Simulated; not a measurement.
Consider CmBi.

The calculation's input:

```
crystal:
  lattice:
    - [0.0, 3.222917702, 3.222917702]
    - [3.222917702, 0.0, 3.222917702]
    - [6.445835404, 6.445835404, 0.0]
  atoms:
    - { symbol: Cm, position: [0.5, 0.5, 0.25], spin: 7.0 }
    - { symbol: Bi, position: [0.0, 0.0, 0.0] }
    - { symbol: Cm, position: [0.5, 0.5, 0.75], spin: -7.0 }
    - { symbol: Bi, position: [0.0, 0.0, 0.5] }
basis:
  ecutwfc: 500
  ecutrho_ratio: 4
kpoints:
  mp_grid: { grid: [10, 10, 5] }
hamiltonian:
  xc: r2scan
scf:
  occupations: { method: gaussian, width: 0.05 }
output:
  forces: true
  stress: true
  eigenvalues: true
  populations: true
  write_density: true
  write_potential: true
  elf: true
  volumetric_format: npy
magnetization:
  spin_polarized: true
```

Command:

```sh
dft run input.yaml --threads 2 --pin off --max-ram 2662MiB --backend cpu --events-out ev --progress --plain --runs-dir out
```

Below, planes, directions and counts refer to the cell of the magnetic structure (a = 4.56 Å, b = 4.56 Å, c = 22.33 Å, α = 90.00°, β = 90.00°, γ = 120.00°).

Space group Fm-3m (the run itself found R-3m); started from the rocksalt prototype; the SCF solution may not be the lowest one; no Hubbard U on the f states and no spin–orbit coupling; the program warned that another magnetic order may lie lower; spin-polarised.

Computed with DFT r2SCAN, scalar-relativistic, plane waves, PAW.

> What will maps of the valence pseudo-density, electron localisation function and spin density show?

Cm–Bi (3.22 Å): ρ is about 0.22 e/Å³ halfway; the ELF is about 0.35 at the midpoint: no localised pair shows between them.
The largest spin moments sit on Cm: +6.9 μB (×3) and −6.9 μB (×3) in one cell of 12 atoms: antiferromagnetic in this solution, which needn't be the ground state, with some nearest magnetic neighbours parallel and some opposed. The cell of the calculation (4 atoms) carries 0.0 μB of net spin moment.

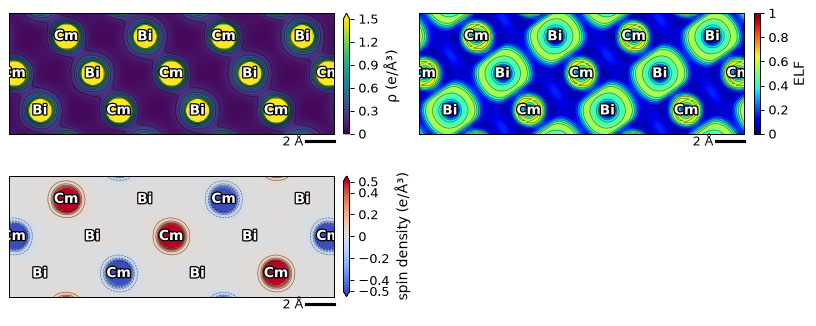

Computed valence pseudo-density, electron localisation function and spin density on the (110) plane of the cell of the magnetic structure, in this order. 

The density is the valence pseudo-density of a PAW calculation; it isn't the true density close to the nuclei.

Cost: a run of the r2SCAN single point behind this (4 atoms in its input) took 2.4 min of wall time on 2 threads (processor not recorded). The program was a development build.
